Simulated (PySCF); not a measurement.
Input file:

```
{"job": {"kind": "nmr", "xc": "PBE0", "basis": "pcSseg-1"}, "charge": 0, "multiplicity": 1}
C      3.615547     0.110317    -0.503263
C      2.525018     0.666918    -1.000196
C      1.273400     0.894686    -0.230147
P     -0.074223    -0.250863    -0.864574
C      0.592009    -1.823279    -0.146104
P     -1.536546     0.192828     0.719492
C     -2.236265     1.738254    -0.029943
C     -2.856311    -0.975084     0.139447
H      4.496429    -0.051435    -1.100784
H      3.675133    -0.196580     0.528535
H      2.491354     0.965363    -2.040324
H      1.424321     0.718859     0.837937
H      0.920247     1.918736    -0.380963
H     -0.059191    -2.651232    -0.419932
H      0.664124    -1.759365     0.938945
H      1.579927    -2.001333    -0.569042
H     -1.558679     2.570411     0.150685
H     -2.390571     1.620733    -1.101549
H     -3.186729     1.957606     0.454248
H     -2.572257    -1.996745     0.383501
H     -3.015799    -0.888941    -0.934309
H     -3.781349    -0.740470     0.664059
```

Launched as:

```sh
OMP_NUM_THREADS=1 python probes_run.py task.json out
```

Geometry: GFN2-xTB.

Computed with PBE0/pcSseg-1, SCF density, gas phase, non-relativistic (PySCF).

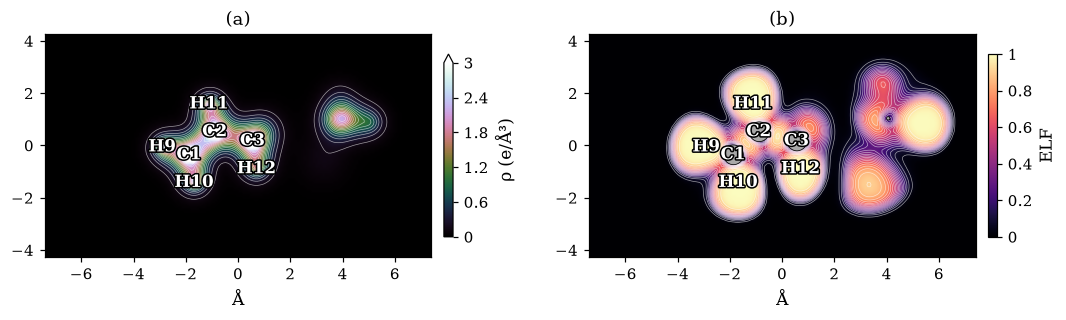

C$_{6}$H$_{14}$P$_{2}$ (SMILES C=CCP(C)P(C)C). (a) total electron density; (b) ELF on the plane of atoms C1, C2 and C3. Grey discs cover the atomic cores in the ELF map.

**What does the map show?**

- Atoms in the plane: C and H.
- C–C (1.32 Å): ρ is about 2.3 e/Å³ halfway; the ELF peaks at about 0.90 between the atoms (a short, multiple covalent bond).
- C–H (1.08 Å): ρ at the midpoint is about 2 e/Å³; the ELF climbs to about 1 towards the hydrogen, as it does in any bond to H (a covalent bond by its length).
- C–C (1.49 Å): ρ is about 1.7 e/Å³ halfway; the ELF peaks at about 0.95 between the atoms; localised, covalent bonding.

The PBE0/pcSseg-1 NMR shielding run behind this (22 atoms in its input) took 54 s (wall time) on one thread of Arm Neoverse V1, with a peak memory of 1 GiB. The host was shared with other jobs, which can slow a run.
